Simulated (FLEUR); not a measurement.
## Anisotropy and exchange couplings of MnCl2 monolayer with FLEUR

Aim: the anisotropy and exchange couplings of MnCl2 monolayer from single passes in the potential of one collinear state.

Method: LDA (VWN) with U = 2.4 eV on Mn d; all-electron FLAPW film, Dirac cores, scalar-relativistic bands, in FLEUR MaX-R8.1.

## Step 1: Set-up

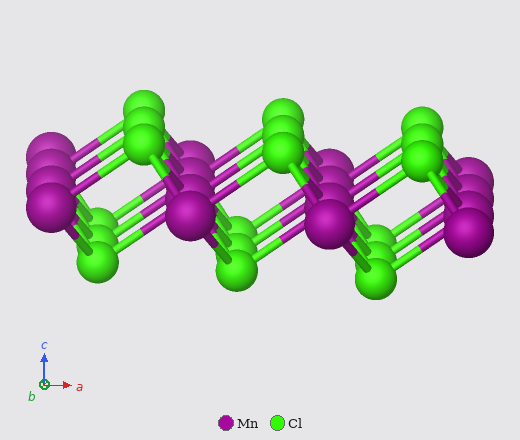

Start, viewed nearly edge on; manganese purple, chlorine green. 3×3×1 cells are drawn. Some periodic images of atoms are drawn too.

The cell holds 3 atoms: 1 Mn and 2 Cl. Cell: a = 3.686 Å, b = 3.686 Å, c = 17.912 Å, α = 90.0°, β = 90.0°, γ = 120.0°. It derives from MnCl2. One layer cut from the bulk crystal, unrelaxed. Vacuum lies along c.

As a file:

```xyz
3
Lattice="3.6860 0.0000 0.0000 -1.8430 3.1922 0.0000 0.0000 0.0000 17.9117" Properties=species:S:1:pos:R:3
Mn    0.0000    0.0000    8.9558
Cl    1.8430    1.0641   10.4117
Cl    0.0000    2.1281    7.5000
```

## Step 2: Reference state

The force theorems are single passes in this state's potential, so it has to be converged first. A Hubbard U acts on the open shell, since semilocal functionals spread its electrons too much.

No symmetry is used, so that later steps may turn the spins freely; k and −k are joined. FLEUR takes the sheet as a true film: the images along c are dropped, heights are typed in bohr, and the vacuum on both sides is semi-infinite. inpgen writes inp.xml from crystal.txt; cutoffs, mixing, functional, smearing and local orbitals are then set in the file. The k list scf (kpts.xml, not shown) is a Γ-centred 6×6×1 mesh; where the ranks do not divide the number of points, some are split in two of half the weight.

inp.xml reads:

```
<?xml version="1.0" encoding="UTF-8" standalone="no"?>
<fleurInput fleurInputVersion="0.39">
   <comment>
      MnCl2
   </comment>
   <calculationSetup>
      <cutoffs Kmax="4.1" Gmax="12.3" GmaxXC="12.3" numbands="0"/>
      <scfLoop itmax="130" minDistance="0.0001" maxIterBroyd="15" imix="Anderson" alpha="0.03" precondParam="0.0" spinf="2.0" sdNocoIR="T"/>
      <coreElectrons ctail="F" frcor="F" kcrel="0" coretail_lmax="0"/>
      <xcFunctional name="vwn" relativisticCorrections="F"/>
      <magnetism jspins="2" l_noco="F" l_ss="F">
         <qss>0.0 0.0 0.0</qss>
         <mtNocoParams l_mperp="F" l_mtNocoPot="F" l_relaxSQA="F" mag_mixing_scheme="0" mix_RelaxWeightOffD="1.0" l_constrained="F" mix_constr="1.0"/>
         <sourceFreeMag l_sourceFree="F" l_scaleMag="F" mag_scale="1.0"/>
      </magnetism>
      <soc l_soc="F" theta="0.0" phi="0.0" spav="F"/>
      <expertModes spex="0" secvar="F"/>
      <geometryOptimization l_f="F" forcealpha="1.0" forcemix="BFGS" epsdisp="0.00001" epsforce="0.00001"/>
      <ldaU l_linMix="F" mixParam="0.05" spinf="1.0"/>
   </calculationSetup>
   <cell>
      <bzIntegration valenceElectrons="29.0" mode="hist" fermiSmearingEnergy="0.0055124">
         <kPointListSelection listName="scf"/>
         <xi:include xmlns:xi="http://www.w3.org/2001/XInclude" href="kpts.xml"> </xi:include>
      </bzIntegration>
      <xi:include xmlns:xi="http://www.w3.org/2001/XInclude" href="sym.xml"> </xi:include>
      <filmLattice scale="1.0" dVac="9.96" dTilda="12.46">
         <bravaisMatrixFilm>
            <row-1>    6.9655308898504140    -0.0000000915572307</row-1>
            <row-2>   -3.4827653656322992     6.0323267472332702</row-2>
         </bravaisMatrixFilm>
         <vacuumEnergyParameters vacuum="1" spinUp="-.25" spinDown="-.25"/>
         <vacuumEnergyParameters vacuum="2" spinUp="-.25" spinDown="-.25"/>
      </filmLattice>
   </cell>
   <atomSpecies>
      <species name="Manganese 4.501" element="Mn" atomicNumber="25">
         <mtSphere radius="2.8" gridPoints="925" logIncrement="0.013"/>
         <atomicCutoffs lmax="10" lnonsphr="8"/>
         <electronConfig flipSpins="F">
            <coreConfig>(1s1/2) (2s1/2) (2p1/2) (2p3/2)</coreConfig>
            <valenceConfig>(3s1/2) (3p1/2) (3p3/2) (4s1/2) (3d3/2) (3d5/2)</valenceConfig>
            <stateOccupation state="(3d3/2)" spinUp="1.7505" spinDown="0.2495"/>
            <stateOccupation state="(3d5/2)" spinUp="3.0" spinDown="0.0"/>
         </electronConfig>
         <energyParameters s="4" p="4" d="3" f="4"/>
         <ldaU l="2" U="2.4" J="0.0" l_amf="F"/>
         <lo type="SCLO" l="0" n="3" eDeriv="0"/>
         <lo type="SCLO" l="1" n="3" eDeriv="0"/>
      </species>
      <species name="Chlorine (Cl)" element="Cl" atomicNumber="17">
         <mtSphere radius="1.83" gridPoints="605" logIncrement="0.019"/>
         <atomicCutoffs lmax="8" lnonsphr="6"/>
         <electronConfig flipSpins="F">
            <coreConfig>(1s1/2) (2s1/2) (2p1/2) (2p3/2)</coreConfig>
            <valenceConfig>(3s1/2) (3p1/2) (3p3/2)</valenceConfig>
            <stateOccupation state="(3p1/2)" spinUp="0.833333" spinDown="0.833333"/>
            <stateOccupation state="(3p3/2)" spinUp="1.666667" spinDown="1.666667"/>
         </electronConfig>
         <energyParameters s="3" p="3" d="3" f="4"/>
      </species>
   </atomSpecies>
   <atomGroups>
      <atomGroup species="Manganese 4.501">
         <filmPos label="                   1">.0000000000 .0000000000 .0000000000</filmPos>
         <force calculate="T" relaxXYZ="TTT"/>
         <nocoParams  alpha="0.0" beta="0.0"/>
      </atomGroup>
      <atomGroup species="Chlorine (Cl)">
         <filmPos label="                   2">-1.000/3.000 1.000/3.000 2.7511095346</filmPos>
         <force calculate="T" relaxXYZ="TTT"/>
         <nocoParams  alpha="0.0" beta="0.0"/>
      </atomGroup>
      <atomGroup species="Chlorine (Cl)">
         <filmPos label="                   3">1.000/3.000 -1.000/3.000 -2.7511095346</filmPos>
         <force calculate="T" relaxXYZ="TTT"/>
         <nocoParams  alpha="0.0" beta="0.0"/>
      </atomGroup>
   </atomGroups>
   <output dos="F" band="F" slice="F">
      <bandDOS minEnergy="-.5*Htr" maxEnergy="0.5*Htr" sigma="0.015" storeEVData="T"/>
      <plotting iplot="0" polar="F">
         <plot TwoD="T" vec1="  1.0  0.0  0.0" vec2="  0.0  1.0  0.0" vec3="  0.0  0.0  1.0" zero="  0.0  0.0 -0.5" file="plot"/>
      </plotting>
      <moessbauerParams electricFieldGradient="F" isomerShift="F" coreHyperfine="F" valenceHyperfine="F"/>
   </output>
</fleurInput>
```

crystal.txt reads:

```
MnCl2
&input film=T cartesian=F /
3.68600020880  -0.00000004845  0.00000000000
-1.84300006244  3.19216984340  0.00000000000
0.00000000000  0.00000000000  1.00000000000
1.8897261246
1.0 1.0 1.0

3
25 0.00000000000  0.00000000000  0.00000000000 : 4.501
17 0.66666666667  0.33333333333  2.75110953463
17 0.33333333333  0.66666666667  -2.75110953463

&kpt div1=6 div2=6 div3=1 gamma=T /
```

On the command line:

```
$ OMP_NUM_THREADS=1 inpgen -f crystal.txt -nosym -noco > inpgen.log  # inp.xml is then edited as shown
$ OMP_NUM_THREADS=1 mpirun -n 2 fleur_MPI > fleur.log
```

Output:

```text
Welcome to FLEUR        (www.flapw.de)
      MaX-Release 8.1          (www.max-centre.eu)

 ========== k-point set info ==========
 Selected k-point list: scf
 k-point list type: mesh
 0 x 0 x 0
 Number of k points: 20

 ------------Calculation Setup---------------------------
 Number of MPI-tasks      :            2
 Number of PE/node        :            2
 Number of OMP-threads    :            1
 k-points in parallel     :            2
 pe's per k-point         :            1
 No of k-point loops      :           10
 Eigenvalue solver        :       lapack
 Number of basis functions:          653
 Approximate size of matrices (H+S) per k-point:         0.013 GB
 --------------------------------------------------------
 no density matrix found ... skipping LDA+U
 Complex matrix made real
 Complex matrix made real
 Reset of history
 Iteration:     1   Distance:       6.04345453 me/bohr^3
 Iteration:     2   Distance:       5.91698201 me/bohr^3
 Iteration:     3   Distance:       5.66953660 me/bohr^3
 Iteration:     4   Distance:       3.06077749 me/bohr^3
 Iteration:     5   Distance:       2.07118934 me/bohr^3
 Iteration:     6   Distance:       1.25563291 me/bohr^3
 Iteration:     7   Distance:       0.33675406 me/bohr^3
 Iteration:     8   Distance:       0.24010810 me/bohr^3
 Iteration:     9   Distance:       0.04714944 me/bohr^3
 Iteration:    10   Distance:       0.05094618 me/bohr^3
 Iteration:    11   Distance:       0.01451470 me/bohr^3
 Iteration:    12   Distance:       0.00839172 me/bohr^3
 Iteration:    13   Distance:       0.00234734 me/bohr^3
 Iteration:    14   Distance:       0.00044817 me/bohr^3
 Iteration:    15   Distance:       0.00037065 me/bohr^3
 Iteration:    16   Distance:       0.00006285 me/bohr^3

 ********************************************************************
 Run finished successfully
 Stop message:
   all done
 ********************************************************************

--- out.xml (last complete iteration) ---
<iteration numberForCurrentRun="   16" overallNumber="   16">
         [... left out ...]
         <bandgap value="2.8769005235" units="eV"/>
         <sumValenceSingleParticleEnergies value="-27.2955772206" units="Htr"/>
         <FermiEnergy value="-0.2680938642" units="Htr"/>
         <valenceDensity>
            <mtCharges spin="1">
               <mtCharge atomType="1" total="9.4619066" s="1.2127171" p="3.2483625" d="4.9417598" f="0.0425832"/>
               <mtCharge atomType="2" total="2.2507197" s="0.7167119" p="1.5253551" d="0.0079701" f="0.0005767"/>
               <mtCharge atomType="3" total="2.2507197" s="0.7167119" p="1.5253551" d="0.0079701" f="0.0005767"/>
            </mtCharges>
            <mtCharges spin="2">
               <mtCharge atomType="1" total="4.7690394" s="1.1708709" p="3.2160109" d="0.3267179" f="0.0396916"/>
               <mtCharge atomType="2" total="2.1821039" s="0.7116801" p="1.4667394" d="0.0035607" f="0.0001037"/>
               <mtCharge atomType="3" total="2.1821039" s="0.7116801" p="1.4667394" d="0.0035607" f="0.0001037"/>
            </mtCharges>
            <spinDependentCharge spin="1" total="17.0000005" interstitial="2.8696634" mtSpheres="13.9633460" vacuum1="0.0834956" vacuum2="0.0834956"/>
            <spinDependentCharge spin="2" total="12.0000005" interstitial="2.7106631" mtSpheres="9.1332472" vacuum1="0.0780451" vacuum2="0.0780451"/>
            <totalCharge value="29.0000010055"/>
         </valenceDensity>
         [... left out ...]
         <allElectronCharges>
            <spinDependentCharge spin="1" total="32.0000005" interstitial="2.8699072" mtSpheres="28.9631022" vacuum1="0.0834956" vacuum2="0.0834956"/>
            <spinDependentCharge spin="2" total="27.0000005" interstitial="2.7109064" mtSpheres="24.1330039" vacuum1="0.0780451" vacuum2="0.0780451"/>
            <totalCharge value="59.0000010127"/>
         </allElectronCharges>
         <magneticMomentsInMTSpheres units="muBohr">
            <globalMagMoment atomType="1" vec="0.00000   0.00000   4.69287"/>
            <localMagMoment atomType="1" vec="0.00000   0.00000   4.69287"/>
            <globalMagMoment atomType="2" vec="0.00000   0.00000   0.06862"/>
            <localMagMoment atomType="2" vec="0.00000   0.00000   0.06862"/>
            <globalMagMoment atomType="3" vec="0.00000   0.00000   0.06862"/>
            <localMagMoment atomType="3" vec="0.00000   0.00000   0.06862"/>
         </magneticMomentsInMTSpheres>
         <moessbauerParams unitsHFF="kG" unitsIS="e/bohr^3" unitsEFG="Htr/bohr^2">
         </moessbauerParams>
         <totalEnergy value="    -2077.0355314053" units="Htr">
            <sumOfEigenvalues value="    -1215.9097294592">
               <coreElectrons value="-1188.6141522387"/>
               <valenceElectrons value="-27.2955772206"/>
            </sumOfEigenvalues>
            <densityCoulombPotentialIntegral value="-3173.1212388731"/>
            <densityEffectivePotentialIntegral value="-3310.5670365512"/>
            <chargeDenXCDenIntegral value="-103.9055558710"/>
            <FockExchangeEnergyValence value="0.0000000000"/>
            <FockExchangeEnergyCore value="0.0000000000"/>
            <atomTypeDependentContributions atomType="1">
               <electronNucleiInteractionDifferentMTs value="1381.0002357624"/>
               <MadelungTerm value="-1.3207605966"/>
            </atomTypeDependentContributions>
            <atomTypeDependentContributions atomType="2">
               <electronNucleiInteractionDifferentMTs value="540.6726008139"/>
               <MadelungTerm value="-8.8887442384"/>
            </atomTypeDependentContributions>
            <atomTypeDependentContributions atomType="3">
               <electronNucleiInteractionDifferentMTs value="540.6726008140"/>
               <MadelungTerm value="-8.8887442384"/>
            </atomTypeDependentContributions>
            <dftUCorrection value="-0.2170232740"/>
            <tkbTimesEntropy value="0.0000000000"/>
            <freeEnergy value="-2077.0355314053"/>
            <extrapolationTo0K value="-2077.0355314053"/>
         </totalEnergy>
         <ldaUDensityMatrix>
            <densityMatrixFor spin="1" atomType="1" uIndex="1" l="2" U="2.40000000" J="0.00000000">
               (+0.98591,+0.00000) (+0.00000,+0.00000) (+0.00000,+0.00000) (+0.00000,-0.02131) (+0.00000,+0.00000)
               (+0.00000,+0.00000) (+0.99934,+0.00000) (+0.00000,+0.00000) (+0.00000,+0.00000) (+0.00000,+0.02131)
               (+0.00000,+0.00000) (+0.00000,+0.00000) (+0.97124,+0.00000) (+0.00000,+0.00000) (+0.00000,+0.00000)
               (+0.00000,+0.02131) (+0.00000,+0.00000) (+0.00000,+0.00000) (+0.99934,+0.00000) (+0.00000,+0.00000)
               (+0.00000,+0.00000) (+0.00000,-0.02131) (+0.00000,+0.00000) (+0.00000,+0.00000) (+0.98591,+0.00000)
            </densityMatrixFor>
            <densityMatrixFor spin="2" atomType="1" uIndex="1" l="2" U="2.40000000" J="0.00000000">
               (+0.06173,+0.00000) (+0.00000,+0.00000) (+0.00000,+0.00000) (+0.00000,-0.05058) (+0.00000,+0.00000)
               (+0.00000,+0.00000) (+0.09035,+0.00000) (+0.00000,+0.00000) (+0.00000,+0.00000) (+0.00000,+0.05058)
               (+0.00000,+0.00000) (+0.00000,+0.00000) (+0.02255,+0.00000) (+0.00000,+0.00000) (+0.00000,+0.00000)
               (+0.00000,+0.05058) (+0.00000,+0.00000) (+0.00000,+0.00000) (+0.09035,+0.00000) (+0.00000,+0.00000)
               (+0.00000,+0.00000) (+0.00000,-0.05058) (+0.00000,+0.00000) (+0.00000,+0.00000) (+0.06173,+0.00000)
            </densityMatrixFor>
         </ldaUDensityMatrix>
         <ldaUDensityMatrixConvergence>
            <distance spin="1" distance="0.000000"/>
            <distance spin="2" distance="0.000005"/>
         </ldaUDensityMatrixConvergence>
         <densityConvergence units="me/bohr^3">
            <chargeDensity spin="1" distance="0.0000149813"/>
            <chargeDensity spin="2" distance="0.0000549494"/>
            <overallChargeDensity distance="0.0000628487"/>
            <spinDensity distance="0.0000503765"/>
         </densityConvergence>
      </iteration>
```

The job ended after 2.1 min (2 MPI ranks of Arm Neoverse V1, shared host; peak memory 0.92 GiB).

Spin moment in the muffin-tin sphere by atom:

```
atom  spin moment in the muffin-tin sphere (μB)
 Mn1                                       4.69
 Cl2                                       0.07
 Cl3                                       0.07
```

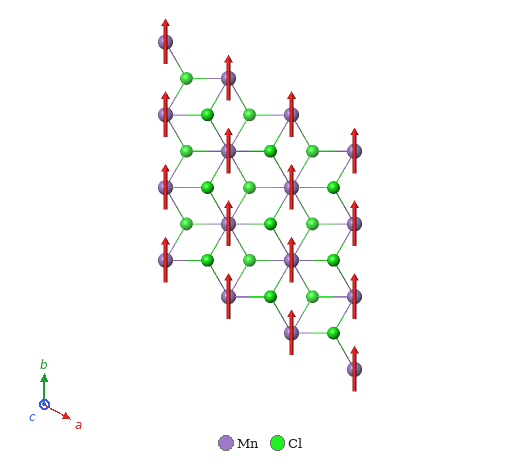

Spin moment in the muffin-tin sphere as arrows, the longest 4.69 μB. Up and down stand for the sign. Arrows give size and sign along the axis of quantisation, drawn up and down the page. 3×3×1 cells are drawn. Some periodic images of atoms are drawn too.

Numbers from this step:

```yaml
free_energy: -56519.0161 eV
program_s_band_gap_on_this_mesh_in_a_metal_only_a_level_spacing: 2.877 eV
magnetization: 5 μB
final_state: ferromagnetic
```

After 16 cycles the largest moment stands at 4.69 μB.

## Step 3: Energy against the direction of the moments

Anisotropy is a small difference, so it is taken from sums over occupied states at a frozen potential, where most errors cancel.

One pass with spin–orbit coupling for each direction, from the saved density. Inversion lets half of the mesh serve, which the program's warning doesn't know. The k list mae (kpts.xml, not shown) is a Γ-centred 10×10×1 mesh.

inp.xml: that of step 2 with these lines changed.

```diff
@@ -6,4 +6,4 @@
    <calculationSetup>
-      <cutoffs Kmax="4.1" Gmax="12.3" GmaxXC="12.3" numbands="0"/>
-      <scfLoop itmax="130" minDistance="0.0001" maxIterBroyd="15" imix="Anderson" alpha="0.03" precondParam="0.0" spinf="2.0" sdNocoIR="T"/>
+      <cutoffs Kmax="4.1" Gmax="12.3" GmaxXC="12.3" numbands="101"/>
+      <scfLoop itmax="1" minDistance="0.0001" maxIterBroyd="15" imix="Anderson" alpha="0.03" precondParam="0.0" spinf="2.0" sdNocoIR="T"/>
       <coreElectrons ctail="F" frcor="F" kcrel="0" coretail_lmax="0"/>
@@ -15,3 +15,3 @@
       </magnetism>
-      <soc l_soc="F" theta="0.0" phi="0.0" spav="F"/>
+      <soc l_soc="T" theta="0.0" phi="0.0" spav="F"/>
       <expertModes spex="0" secvar="F"/>
@@ -22,3 +22,3 @@
       <bzIntegration valenceElectrons="29.0" mode="hist" fermiSmearingEnergy="0.0055124">
-         <kPointListSelection listName="scf"/>
+         <kPointListSelection listName="mae"/>
          <xi:include xmlns:xi="http://www.w3.org/2001/XInclude" href="kpts.xml"> </xi:include>
@@ -86,2 +86,5 @@
    </output>
+   <forceTheorem>
+      <MAE theta="0.0 1.5707963 1.5707963 0.5235988 1.0471976" phi="0.0 0.0 1.5707963 0.0 0.0"/>
+   </forceTheorem>
 </fleurInput>
```

On the command line:

```
$ OMP_NUM_THREADS=1 mpirun -n 2 fleur_MPI -warn_only > fleur.log
```

Output:

```text
[banner, memory and clock lines left out]
Welcome to FLEUR        (www.flapw.de)
      MaX-Release 8.1          (www.max-centre.eu)
************FLEUR-Warning*****************
Error message: k-point set is not compatible to missing time-reversal symmetry in calculation.
Error occurred in subroutine: gen_bz
Error from PE:0/2
Other PEs with error messages:
     1-k-point set is not compatible to missing time-reversal symmetry in calculation.
*****************************************

 ========== k-point set info ==========
 Selected k-point list: mae
 k-point list type: mesh
 0 x 0 x 0
 Number of k points: 52

************FLEUR-Warning*****************
Error message: k-point set is not compatible to missing time-reversal symmetry in calculation.
Error occurred in subroutine: gen_bz
Error from PE:1/2
*****************************************
 [... set-up left out ...]
 ********************************************************************
 Run finished successfully
 Stop message:
   Forcetheorem MAE
 ********************************************************************

--- out.xml (force theorem) ---
<Forcetheorem_MAE Angles="5" units="Htr">
            <Angle theta="0.0000000" phi="0.0000000" ev-sum="-27.295980404"/>
            <Angle theta="1.5707963" phi="0.0000000" ev-sum="-27.295980063"/>
            <Angle theta="1.5707963" phi="1.5707963" ev-sum="-27.295980063"/>
            <Angle theta="0.5235988" phi="0.0000000" ev-sum="-27.295980319"/>
            <Angle theta="1.0471976" phi="0.0000000" ev-sum="-27.295980149"/>
         </Forcetheorem_MAE>
```

It took 1.8 min on 2 MPI ranks; peak memory 0.53 GiB.

Anisotropy energies, by row:

```
                      axis      x  y      z  band energy less the first axis' (meV a cell)
                         z      0  0      1                                              0
                         x      1  0      0                                       0.009279
                         y      0  1      0                                       0.009279
30 degrees from z toward x    0.5  0  0.866                                       0.002313
60 degrees from z toward x  0.866  0    0.5                                       0.006939
```

Shape anisotropy is not in these numbers.

[end of part 1 of 2]

[Logs and program files are shortened in this print: banners, set-up blocks, solver, clock and traceback lines can be left out without a mark of their own.]

[Logs are printed without paths, hosts, clocks, repeated set-up lines and the standing remarks that a program may print on its own settings, such as how far it seeks lower states.]

[Hosts, paths, dates, database ids (printed as entryN), source tags and the programs' standing remarks are cut or masked in the printed files.]

[Where a cell is said to come from a database of computed structures, the database is the Materials Project.]
